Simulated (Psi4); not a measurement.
# CEPA(0)/LANL2DZ (core potential, Cartesian functions) run of [CuH2]− (SMILES [H][Cu-][H])

We compute a single-point energy of [CuH2]−. 

The results are computed with Psi4 1.11.

## 1. The molecule

The species is [CuH2]− (3 atoms), typed as a singlet with charge -1. As SMILES, `[H][Cu-][H]`. The shape comes from GFN2-xTB, which is rough for such elements, and wasn't checked as a minimum.

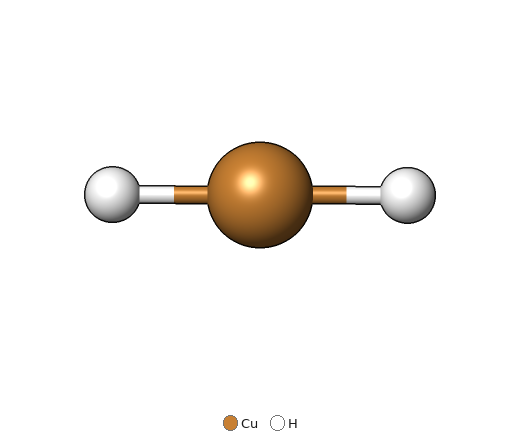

Viewed from a chosen angle; copper orange, hydrogen white.

## 2. The energy at CEPA(0)/LANL2DZ (core potential, Cartesian functions)

cuh2.py

```python
import psi4

psi4.set_memory('1600 MB')
psi4.set_num_threads(1)
psi4.set_output_file('psi4.out', False)

geom = psi4.geometry("""
-1 1
Cu     0.000160     0.000090     0.000010
H     -0.017570    -0.021680     1.552660
H      0.017410     0.021590    -1.552670
units angstrom
""")

options = {'basis': 'LANL2DZ', 'reference': 'rhf', 'scf_type': 'pk', 'num_frozen_docc': 0, 'guess': 'sadno', 'soscf': True, 'maxiter': 60}
psi4.set_options(options)

result, w = psi4.energy("cepa(0)", molecule=geom, return_wfn=True)
print('E =', round(result, 9))
```

Command:

```console
$ python cuh2.py
```

psi4.out:

```text
Psi4 1.11 release

   => Loading Basis Set <=

    Name: LANL2DZ
    Role: ORBITAL
    Keyword: BASIS

    !!!  WARNING: ECP capability is in beta. Please check occupations closely.  !!!

         ---------------------------------------------------------
                                   SCF
                              RHF Reference
                        1 Threads,   1525 MiB Core
         ---------------------------------------------------------

  ==> Geometry <==

    Molecular point group: cs
    Full point group: Cs

    Geometry (in Angstrom), charge = -1, multiplicity = 1:

       Center              X                  Y                   Z               Mass
    ------------   -----------------  -----------------  -----------------  -----------------
         CU          -0.000008546217     0.000000465552     0.000000000000    62.929597720000
         H            0.026121179138     1.552684446842     0.000000000000     1.007825032230
         H           -0.025587544816    -1.552713516394     0.000000000000     1.007825032230

  Running in cs symmetry.

  Rotational constants: A = 113656506.43738  B =      3.46806  C =      3.46806 [cm^-1]
  Rotational constants: A = 3407336343255.47607  B = 103969.78091  C = 103969.77773 [MHz]
  Nuclear repulsion =   13.119412539989527

  Charge       = -1
  Multiplicity = 1
  Electrons    = 22
  Nalpha       = 11
  Nbeta        = 11

  ==> Algorithm <==

  SCF Algorithm Type is PK.
  DIIS enabled.
  MOM disabled.
  Fractional occupation disabled.
  Guess Type is SADNO.
  Energy threshold   = 1.00e-08
  Density threshold  = 1.00e-08
  Integral threshold = 1.00e-12

  ==> Primary Basis <==

  Basis Set: LANL2DZ
    Blend: LANL2DZ
    Number of shells: 12
    Number of basis functions: 28
    Number of Cartesian functions: 28
    Spherical Harmonics?: false
    Max angular momentum: 2

  Core potential: LANL2DZ
    Number of shells: 3
    Number of ECP primitives: 11
    Number of ECP core electrons: 10
    Max angular momentum: 2

  ==> Integral Setup <==

  Using in-core PK algorithm.
   Calculation information:
      Number of atoms:                   3
      Number of AO shells:              12
      Number of primitives:             26
      Number of atomic orbitals:        28
      Number of basis functions:        28

      Integral cutoff                 1.00e-12
      Number of threads:                 1

  Performing in-core PK
  Using 165242 doubles for integral storage.
  We computed 3081 shell quartets total.
  Whereas there are 3081 unique shell quartets.

  ==> DiskJK: Disk-Based J/K Matrices <==

    J tasked:                  Yes
    K tasked:                  Yes
    wK tasked:                  No
    Memory [MiB]:             1144
    Schwarz Cutoff:          1E-12

  Minimum eigenvalue in the overlap matrix is 1.0041269059E-02.
  Reciprocal condition number of the overlap matrix is 2.3826572343E-03.
    Using symmetric orthogonalization.

  ==> Pre-Iterations <==

   -------------------------------------------------------
    Irrep   Nso     Nmo     Nalpha   Nbeta   Ndocc  Nsocc
   -------------------------------------------------------
     A'        21      21       8       8       8       0
     A"         7       7       3       3       3       0
   -------------------------------------------------------
    Total      28      28      11      11      11       0
   -------------------------------------------------------

  ==> Iterations <==

                        Total Energy        Delta E     RMS |[F,P]|

   @RHF iter   1:  -195.97772447265965   -1.95978e+02   3.15593e-02 ADIIS/DIIS
   @RHF iter   2:  -196.09957498954955   -1.21851e-01   3.57309e-03 ADIIS/DIIS
   @RHF iter   3:  -196.11129481858384   -1.17198e-02   1.49002e-03 SOSCF, nmicro=5
   @RHF iter   4:  -196.11404408872448   -2.74927e-03   1.32601e-04 SOSCF, nmicro=5
   @RHF iter   5:  -196.11404741284525   -3.32412e-06   3.45913e-07 SOSCF, nmicro=5
   @RHF iter   6:  -196.11404741288095   -3.56977e-11   5.51892e-09 SOSCF, nmicro=conv
  Energy and wave function converged.

  ==> Post-Iterations <==

    Orbital Energies [Eh]
    ---------------------

    Doubly Occupied:

       1Ap    -4.821103     2Ap    -3.158897     3Ap    -3.155535
       1App   -3.155535     4Ap    -0.280269     5Ap    -0.262968
       2App   -0.262968     3App   -0.259024     6Ap    -0.259024
       7Ap    -0.128547     8Ap    -0.122674

    Virtual:

       9Ap     0.185789     4App    0.185789    10Ap     0.223986
      11Ap     0.348658     5App    0.382410    12Ap     0.382410
      13Ap     0.613528    14Ap     0.622804    15Ap     1.230754
       6App    1.268326    16Ap     1.268326     7App    1.288998
      17Ap     1.288998    18Ap     1.668481    19Ap     1.959683
      20Ap     3.368924    21Ap    28.821030

    Final Occupation by Irrep:
             Ap   App
    DOCC [     8,    3 ]
    NA   [     8,    3 ]
    NB   [     8,    3 ]

  @RHF Final Energy:  -196.11404741288095

   => Energetics <=

    Nuclear Repulsion Energy =             13.1194125399895274
    One-Electron Energy =                -386.7338314130792014
    Two-Electron Energy =                 177.5003714602087257
    Total Energy =                       -196.1140474128809501

Computation Completed

Properties will be evaluated at   0.000000,   0.000000,   0.000000 [a0]

Properties computed using the SCF density matrix

 Multipole Moments:

 ------------------------------------------------------------------------------------
     Multipole            Electronic (a.u.)      Nuclear  (a.u.)        Total (a.u.)
 ------------------------------------------------------------------------------------

 L = 1.  Multiply by 2.5417464519 to convert [e a0] to [Debye]
 Dipole X            :         -0.0011961            0.0007016           -0.0004945
 Dipole Y            :          0.0000661           -0.0000382            0.0000278
 Dipole Z            :          0.0000000            0.0000000            0.0000000
 Magnitude           :                                                    0.0004953

 ------------------------------------------------------------------------------------

	total time  =          2 seconds =       0.03 minutes
 MINTS: Wrapper to libmints.

   Calculation information:
      Number of threads:                 1
      Number of atoms:                   3
      Number of AO shells:              12
      Number of SO shells:              12
      Number of primitives:             26
      Number of atomic orbitals:        28
      Number of basis functions:        28

      Number of irreps:                  2
      Integral cutoff                 1.00e-12
      Number of functions per irrep: [  21    7 ]

 OEINTS: Overlap, kinetic, potential, dipole, and quadrupole integrals
         stored in file 35.

      Computing two-electron integrals...done
      Computed 27537 non-zero two-electron integrals.
        Stored in file 33.

        ==> Transform all two-electron integrals <==

	Presorting SO-basis two-electron integrals.
	Sorting File: SO Ints (nn|nn) nbuckets = 1
	Constructing frozen core operators
	Starting first half-transformation.
	Sorting half-transformed integrals.
	First half integral transformation complete.
	Starting second half-transformation.
	Two-electron integral transformation complete.

	total time  =          0 seconds =       0.00 minutes

        **********************************************************
        *                                                        *
        *                   CCSD Integral Sort                   *
        *                                                        *
        **********************************************************

        CC integral sort will use                      1.24 mb

        Number of (ab|cd) temporary files:                2
        Number of (ab|ci) temporary files:                3
        Starting temporary file number:                 270

        Initial sort........done.

        Sort (IJ|KL)........done.
        Sort (IJ|KA) 1/2....done.
        Sort (IJ|KA) 2/2....done.
        Sort (IA|JB)........done.
        Sort (IJ|AB)........done.
        Sort (IA|BC) 1/3....done.
        Sort (IA|BC) 2/3....done.
        Sort (IA|BC) 3/3....done.
        Sort (AB|CD) 1/2....done.
        Sort (AB|CD) 2/2....done.

	total time  =          0 seconds =       0.00 minutes

        *******************************************************
        *                                                     *
        *                       CEPA(0)                       *
        *        Coupled Electron Pair Approximation          *
        *                  (Linearized CCSD)                  *
        *                                                     *
        *                                                     *
        *******************************************************

  ==> Input parameters <==

        Freeze core orbitals?                  no
        Use frozen natural orbitals?           no
        r_convergence:                  1.000e-07
        e_convergence:                  1.000e-06
        Number of DIIS vectors:                 8
        Number of frozen core orbitals:         0
        Number of active occupied orbitals:    11
        Number of active virtual orbitals:     17
        Number of frozen virtual orbitals:      0

  ==> Memory <==

        available memory =                           1525.88 mb
        minimum memory requirements for QCISD =         0.81 mb
        (T) algorithm:                                  0.76 mb (low-memory)
        memory requirements for QCISD(T) =              0.76 mb

  ==> Define tiling <==

        v(ab,cd) diagrams will be evaluated in   1 blocks.
        v(ab,ci) diagrams will be evaluated in   1 blocks over ov2.
        v(ab,ci) diagrams will be evaluated in   1 blocks over ov.

  Allocate cpu memory (     1.22 mb).....done.
  Initialize cpu memory..................done.

  Begin CEPA(0) iterations

   Iter  DIIS          Energy       d(Energy)          |d(T)|     time
      0   0 1   -0.2287221681   -0.2287221681    0.2456147780        0
      1   1 1   -0.1702670079    0.0584551602    0.1421615607        0
      2   2 1   -0.1908027620   -0.0205357542    0.0996403389        0
      3   3 1   -0.2077605879   -0.0169578259    0.0289088054        0
      4   4 1   -0.2096644219   -0.0019038339    0.0164125280        0
      5   5 1   -0.2105109463   -0.0008465245    0.0105533404        0
      6   6 1   -0.2109470809   -0.0004361345    0.0043000599        0
      7   7 1   -0.2110178225   -0.0000707416    0.0023841263        0
      8   8 1   -0.2110362093   -0.0000183868    0.0010072949        0
      9   8 2   -0.2110388700   -0.0000026606    0.0003441385        1
     10   8 3   -0.2110391617   -0.0000002917    0.0001423483        0
     11   8 4   -0.2110392052   -0.0000000435    0.0000566283        0
     12   8 5   -0.2110392102   -0.0000000050    0.0000243128        0
     13   8 6   -0.2110392117   -0.0000000015    0.0000096690        0
     14   8 7   -0.2110392120   -0.0000000003    0.0000058844        0
     15   8 8   -0.2110392121   -0.0000000001    0.0000039813        0
     16   8 1   -0.2110392121   -0.0000000000    0.0000033722        0
     17   8 2   -0.2110392121   -0.0000000000    0.0000029758        0
     18   8 3   -0.2110392122   -0.0000000000    0.0000025159        0
     19   8 4   -0.2110392122   -0.0000000001    0.0000019756        0
     20   8 5   -0.2110392123   -0.0000000000    0.0000012533        0
     21   8 6   -0.2110392123   -0.0000000000    0.0000006472        0
     22   8 7   -0.2110392123   -0.0000000000    0.0000003734        0
     23   8 8   -0.2110392123   -0.0000000000    0.0000001784        0
     24   8 1   -0.2110392123   -0.0000000000    0.0000001216        0
     25   8 2   -0.2110392123   -0.0000000000    0.0000000864        1

  CEPA(0) iterations converged!

  CEPA(0) variational energy:      -0.211039212305
  CEPA(0) transition energy:       -0.211039208103

        OS SCS-MP2 correlation energy:          -0.183663618291
        SS SCS-MP2 correlation energy:          -0.025223050952
        SCS-MP2 correlation energy:             -0.208886669243
      * SCS-MP2 total energy:                 -196.322934082124

        OS MP2 correlation energy:              -0.153053015242
        SS MP2 correlation energy:              -0.075669152855
        MP2 correlation energy:                 -0.228722168098
      * MP2 total energy:                     -196.342769580979

        OS CEPA(0) correlation energy:          -0.152022422807
        SS CEPA(0) correlation energy:          -0.059016785296
        CEPA(0) correlation energy:             -0.211039212305
      * CEPA(0) total energy:                 -196.325086625186

  Total time for CEPA(0) iterations:       0.31 s (user)
                                        0.32 s (system)
                                           2 s (total)

  Time per iteration:                   0.01 s (user)
                                        0.01 s (system)
                                        0.08 s (total)

	total time  =          2 seconds =       0.03 minutes
```

The script printed:

```text
E = -196.325086625
```

Wall time 5.1 s (1 thread of AMD EPYC 7R43 (Zen 3), shared host); peak memory 0.19 GiB.

## 3. Results

At CEPA(0)/LANL2DZ (core potential, Cartesian functions):

| quantity | value |
| --- | --- |
| total energy | -196.32509 Eh |
| HOMO energy (Hartree–Fock orbitals) | -3.34 eV |
| LUMO energy (Hartree–Fock orbitals) | 5.06 eV |
| HOMO–LUMO gap (Hartree–Fock orbitals) | 8.39 eV |
| correlation energy | -211.0 mEh |
